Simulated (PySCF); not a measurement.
# CH6FN2Nb (SMILES [CH3][Nb](=[NH])([NH2])[F]): levels of theory compared

Wanted: a comparison of 6 runs (HF/STO-3G, HF/3-21G, HF/def2-SVP, PBE0/def2-SVP, MP2/STO-3G, MP2/def2-SVP) of CH6FN2Nb. The job is set up through a Python script.

Program for the calculation: PySCF 2.14.0.

### Step 1. The structure to begin with

The species is CH6FN2Nb (11 atoms), typed as a singlet with charge 0. As SMILES, `[CH3][Nb](=[NH])([NH2])[F]`. Geometry: relaxed at PBE0-D4/def2-TZVP.

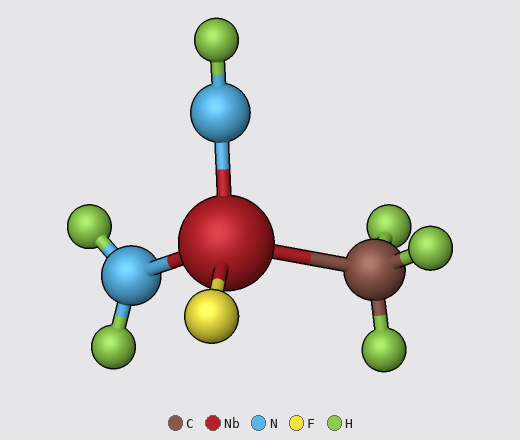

The structure, seen from a chosen angle (carbon brown, niobium red, nitrogen blue, fluorine yellow, hydrogen green).

### Step 2. Energy and forces at HF/STO-3G (run 1)

input.py reads:

```python
# [CH3][Nb](=[NH])([NH2])[F]
from pyscf import gto

system = gto.M(
    atom='''
C     -1.533500     0.633200     0.117000
Nb     0.587400     0.258600     0.256500
N      0.721100    -0.926900     1.528200
N      1.094700    -0.692300    -1.381500
F      1.475200     1.897000     0.576100
H     -2.109900    -0.283600    -0.022400
H     -1.876800     1.111700     1.041100
H     -1.740800     1.309800    -0.720800
H      0.886700    -1.474100     2.359300
H      1.201300    -0.228700    -2.274900
H      1.360100    -1.661900    -1.458100
''',
    verbose=3,
    basis='sto-3g',
    spin=0,
    max_memory=1860,
)

mf = system.RHF()
mf.conv_tol = 1e-10
mf.kernel()
if not mf.converged:
    mf = mf.newton().run(mf.mo_coeff, mf.mo_occ)

e_final = mf.e_tot
print('E = %.10f Eh' % e_final)
grad = mf.nuc_grad_method().kernel()
dip = mf.dip_moment()
pop, q = mf.mulliken_pop()
```

Command:

```bash
$ OMP_NUM_THREADS=1 python input.py
```

Log:

```text
converged SCF energy = -3962.56617445707
E = -3962.5661744571 Eh
--------------- RHF gradients ---------------
         x                y                z
0 C     0.0046816706    -0.0063163411    -0.0017292605
1 Nb    -0.0360025462     0.0119806015    -0.0391882034
2 N     0.0042103367    -0.0670299125     0.0668347438
3 N     0.0086682727    -0.0255848907    -0.0333404974
4 F     0.0299282344     0.0599421820     0.0099878374
5 H    -0.0035164753    -0.0076763253    -0.0003150400
6 H     0.0003892885     0.0033151590     0.0097790192
7 H     0.0017407248     0.0058894032    -0.0078754502
8 H    -0.0037951374     0.0149621081    -0.0217672233
9 H    -0.0026425142    -0.0026271322     0.0132255658
10 H    -0.0036618546     0.0131451479     0.0043885087
----------------------------------------------
Dipole moment(X, Y, Z, Debye):  0.92971, -0.40361, -0.98982
 ** Mulliken pop  **
pop of  0 C 1s            1.99203
pop of  0 C 2s            1.22967
pop of  0 C 2px           1.14658
pop of  0 C 2py           0.98712
pop of  0 C 2pz           0.96949
pop of  1 Nb 1s           1.99999
pop of  1 Nb 2s           1.99941
pop of  1 Nb 3s           1.99768
pop of  1 Nb 4s           2.01725
pop of  1 Nb 5s           0.49647
pop of  1 Nb 2px          2.00001
pop of  1 Nb 2py          2.00001
pop of  1 Nb 2pz          2.00001
pop of  1 Nb 3px          1.99538
pop of  1 Nb 3py          1.99528
pop of  1 Nb 3pz          1.99504
pop of  1 Nb 4px          1.95565
pop of  1 Nb 4py          1.95197
pop of  1 Nb 4pz          1.94268
pop of  1 Nb 5px          0.42901
pop of  1 Nb 5py          0.27828
pop of  1 Nb 5pz          0.26658
pop of  1 Nb 3dxy         1.98132
pop of  1 Nb 3dyz         1.97833
pop of  1 Nb 3dz^2        1.98205
pop of  1 Nb 3dxz         1.98194
pop of  1 Nb 3dx2-y2      1.98104
pop of  1 Nb 4dxy         0.50500
pop of  1 Nb 4dyz         0.53034
pop of  1 Nb 4dz^2        0.66771
pop of  1 Nb 4dxz         0.51725
pop of  1 Nb 4dx2-y2      0.57531
pop of  2 N 1s            1.99583
pop of  2 N 2s            1.59160
pop of  2 N 2px           1.36661
pop of  2 N 2py           1.28279
pop of  2 N 2pz           1.21203
pop of  3 N 1s            1.99506
pop of  3 N 2s            1.53909
pop of  3 N 2px           1.69157
pop of  3 N 2py           1.12320
pop of  3 N 2pz           1.18877
pop of  4 F 1s            1.99894
pop of  4 F 2s            1.94543
pop of  4 F 2px           1.79603
pop of  4 F 2py           1.66496
pop of  4 F 2pz           1.85381
pop of  5 H 1s            0.95328
pop of  6 H 1s            0.96126
pop of  7 H 1s            0.97009
pop of  8 H 1s            0.84222
pop of  9 H 1s            0.84820
pop of  10 H 1s           0.83336
 ** Mulliken atomic charges  **
charge of    0C =     -0.32488
charge of    1Nb =      0.97903
charge of    2N =     -0.44885
charge of    3N =     -0.53769
charge of    4F =     -0.25918
charge of    5H =      0.04672
charge of    6H =      0.03874
charge of    7H =      0.02991
charge of    8H =      0.15778
charge of    9H =      0.15180
charge of   10H =      0.16664
```

Wall time 17 s (1 thread of Intel Xeon at 2.50GHz (Skylake/Cascade Lake), shared host); peak memory 0.12 GiB.

### Step 3. Energy and gradient at HF/3-21G (run 2)

mol.xyz reads:

```xyz
11
CH6FN2Nb
C     -1.533500     0.633200     0.117000
Nb     0.587400     0.258600     0.256500
N      0.721100    -0.926900     1.528200
N      1.094700    -0.692300    -1.381500
F      1.475200     1.897000     0.576100
H     -2.109900    -0.283600    -0.022400
H     -1.876800     1.111700     1.041100
H     -1.740800     1.309800    -0.720800
H      0.886700    -1.474100     2.359300
H      1.201300    -0.228700    -2.274900
H      1.360100    -1.661900    -1.458100
```

input.py reads:

```python
import pyscf.grad
from pyscf import gto, scf

molecule = gto.M(
    atom='mol.xyz',
    max_memory=1860,
    spin=0,
    verbose=4,
    charge=0,
    basis='3-21g',
)

mf = scf.RHF(molecule)
mf.conv_tol = 1e-10
mf.kernel()
if not mf.converged:
    mf = mf.newton().run(mf.mo_coeff, mf.mo_occ)

e_final = mf.e_tot
print(f'total energy: {e_final:.8f} hartree')
grad = mf.Gradients().kernel()
dip = mf.dip_moment()
pop, q = mf.mulliken_pop()
```

Command:

```bash
$ OMP_NUM_THREADS=1 python input.py
```

Log:

```text
PySCF version 2.14.0

[... 73 lines left out ...]
converged SCF energy = -3984.07873527969
total energy: -3984.07873528 hartree
[... 11 lines left out ...]
Dipole moment(X, Y, Z, Debye):  0.17911, -1.77668, -1.31098
[... 96 lines left out ...]
charge of   10H =      0.35233
```

Run time: 18 s. Hardware: 1 thread of Intel Xeon at 2.50GHz (Skylake/Cascade Lake), shared host; peak memory 0.17 GiB.

### Step 4. Energy and gradient at HF/def2-SVP (core potential) (run 3)

job.py reads:

```python
# [CH3][Nb](=[NH])([NH2])[F]
from pyscf import gto

mol = gto.M(
    atom=[
    ('C', (-1.533500, 0.633200, 0.117000)),
    ('Nb', (0.587400, 0.258600, 0.256500)),
    ('N', (0.721100, -0.926900, 1.528200)),
    ('N', (1.094700, -0.692300, -1.381500)),
    ('F', (1.475200, 1.897000, 0.576100)),
    ('H', (-2.109900, -0.283600, -0.022400)),
    ('H', (-1.876800, 1.111700, 1.041100)),
    ('H', (-1.740800, 1.309800, -0.720800)),
    ('H', (0.886700, -1.474100, 2.359300)),
    ('H', (1.201300, -0.228700, -2.274900)),
    ('H', (1.360100, -1.661900, -1.458100)),
],
    max_memory=1860,
    charge=0,
    verbose=4,
    basis='def2-svp',
    ecp={'Nb': 'def2-svp'},
)

mf = mol.RHF()
mf.conv_tol = 1e-10
mf.kernel()
if not mf.converged:
    mf = mf.newton().run(mf.mo_coeff, mf.mo_occ)

e_final = mf.e_tot
print('E = %.10f Eh' % e_final)
grad = mf.nuc_grad_method().kernel()
mf.analyze()
```

Command:

```bash
$ OMP_NUM_THREADS=1 python job.py
```

Log:

```text
PySCF version 2.14.0

[... 91 lines left out ...]
One-electron Energy =                 -862.898439733498094
[... 16 lines left out ...]
MO #12  energy= -0.904378449861493 occ= 2
[... 14 lines left out ...]
MO #27  energy= 0.102078656520688  occ= 0
[... 14 lines left out ...]
MO #42  energy= 0.424765931864841  occ= 0
[... 14 lines left out ...]
MO #57  energy= 0.953302048622981  occ= 0
[... 14 lines left out ...]
MO #72  energy= 1.50939621914839   occ= 0
[... 14 lines left out ...]
MO #87  energy= 2.05421139064328   occ= 0
[... 14 lines left out ...]
MO #102 energy= 2.91828544561952   occ= 0
[... 14 lines left out ...]
MO #117 energy= 36.80381082423     occ= 0
[... 131 lines left out ...]
Dipole moment(X, Y, Z, Debye): -0.01991, -1.39748, -1.63562
```

It took 59 s on 1 thread of Intel Xeon at 2.50GHz (Skylake/Cascade Lake), shared host; peak memory 0.3 GiB.

Runs 4 to 5 aren't shown in full; the table further down has their settings and results.

### Step 5. Energy and gradient at MP2/def2-SVP (core potential) (run 6)

run.py reads:

```python
# [CH3][Nb](=[NH])([NH2])[F]
import pyscf.grad
from pyscf import gto, scf, mp

molecule = gto.Mole()
molecule.atom = '''
C     -1.533500     0.633200     0.117000
Nb     0.587400     0.258600     0.256500
N      0.721100    -0.926900     1.528200
N      1.094700    -0.692300    -1.381500
F      1.475200     1.897000     0.576100
H     -2.109900    -0.283600    -0.022400
H     -1.876800     1.111700     1.041100
H     -1.740800     1.309800    -0.720800
H      0.886700    -1.474100     2.359300
H      1.201300    -0.228700    -2.274900
H      1.360100    -1.661900    -1.458100
'''
molecule.ecp = {'Nb': 'def2-svp'}
molecule.verbose = 4
molecule.basis = 'def2-svp'
molecule.max_memory = 1860
molecule.build()

hf = scf.RHF(molecule)
hf.conv_tol = 1e-10
hf.kernel()
if not hf.converged:
    hf = hf.newton().run(hf.mo_coeff, hf.mo_occ)

pt = mp.MP2(hf, frozen=4).run()
energy = pt.e_tot
print('Final energy', energy)
grad = pt.Gradients().kernel()
hf.analyze()
```

Command:

```bash
$ OMP_NUM_THREADS=1 python run.py
```

Log:

```text
PySCF version 2.14.0

[... 96 lines left out ...]
One-electron Energy =                 -862.898439733498094
[... 16 lines left out ...]
MO #12  energy= -0.904378449861493 occ= 2
[... 14 lines left out ...]
MO #27  energy= 0.102078656520688  occ= 0
[... 14 lines left out ...]
MO #42  energy= 0.424765931864841  occ= 0
[... 14 lines left out ...]
MO #57  energy= 0.953302048622981  occ= 0
[... 14 lines left out ...]
MO #72  energy= 1.50939621914839   occ= 0
[... 14 lines left out ...]
MO #87  energy= 2.05421139064328   occ= 0
[... 14 lines left out ...]
MO #102 energy= 2.91828544561952   occ= 0
[... 14 lines left out ...]
MO #117 energy= 36.80381082423     occ= 0
[... 131 lines left out ...]
Dipole moment(X, Y, Z, Debye): -0.01991, -1.39748, -1.63562
```

It took 88 s on 1 thread of Intel Xeon at 2.50GHz (Skylake/Cascade Lake), shared host; peak memory 1.7 GiB.

### Step 6. Overview of the runs

```tsv
run	level	core potential	integration grid	frozen core orbitals	energy (Eh)	dipole moment (D) of the reference	HOMO energy (eV)	LUMO energy (eV)	wall time
1	HF/STO-3G	–	–	–	-3962.566174	1.42	-8.10	6.47	17 s
2	HF/3-21G	–	–	–	-3984.078735	2.22	-10.48	1.80	18 s
3	HF/def2-SVP (core potential)	def2-svp	–	–	-305.963750	2.15	-10.78	2.11	59 s
4	PBE0/def2-SVP (core potential)	def2-svp	5	–	-307.691421	2.17	-7.54	-0.95	2.6 min
5	MP2/STO-3G	–	–	18	-3962.948647	1.42	-8.10	6.47	23 s
6	MP2/def2-SVP (core potential)	def2-svp	–	4	-306.987107	2.15	-10.78	2.11	88 s
```

### Step 7. Results

| quantity | value |
| --- | --- |
| run 6: total energy | -306.98711 Eh |
| run 6: dipole moment (Hartree–Fock density) | 2.15 D |
| run 6: HOMO energy (Hartree–Fock orbitals) | -10.78 eV |
| run 6: LUMO energy (Hartree–Fock orbitals) | 2.11 eV |
| run 6: HOMO–LUMO gap (Hartree–Fock orbitals) | 12.89 eV |
| run 6: correlation energy (4 core orbitals frozen) | -1023.4 mEh |
| run 6: largest force on an atom | 1.180 eV/Å |

In words: Among the runs that give it from their own density at one geometry, the dipole moment runs from 1.42 D (HF/STO-3G) to 2.22 D (HF/3-21G). Basis or surroundings differ between these two runs. Among the runs that give it from their own density at one geometry, the HOMO–LUMO gap runs from 6.59 eV (PBE0/def2-SVP) to 14.57 eV (HF/STO-3G). All runs together took 6 min, the longest 2.6 min.
